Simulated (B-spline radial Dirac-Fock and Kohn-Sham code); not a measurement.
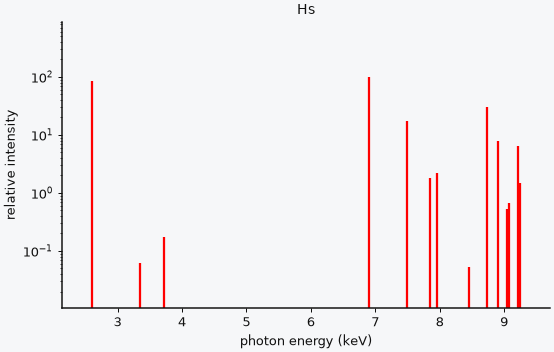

X-ray emission lines that fill an M1 (3s) hole, as sticks, on a logarithmic intensity axis. Multiplet splitting by the open shell is left out. System: atomic Hs, configuration [Rn] 5f14 6d6 7s2. Method: independent-particle rates on relativistic LDA orbitals of the hole state (multipoles to L = 3), energies from Dirac–Fock ΔSCF (computed with a B-spline radial code). Widths ruled by Coster–Kronig decay come out up to twice the measured ones in this model.

What are the natural width, lifetime and fluorescence yield of the M1 hole?

Width 21.6 eV, lifetime 0.0305 fs, fluorescence yield 0.0157.

What multipole carries the M1-N5 line?

E2; it is forbidden as an electric dipole and holds 0.87 % of the emission.

How far apart are M1-N2 and M1-M3, and what is their intensity ratio?

4.30 keV apart, with M1-M3 at 0.85 of the intensity of M1-N2.

Which line is the strongest, where is it and what share of the photons does it carry?

M1-N2 at 6.8975 keV, 39.2 % of the radiative decays.
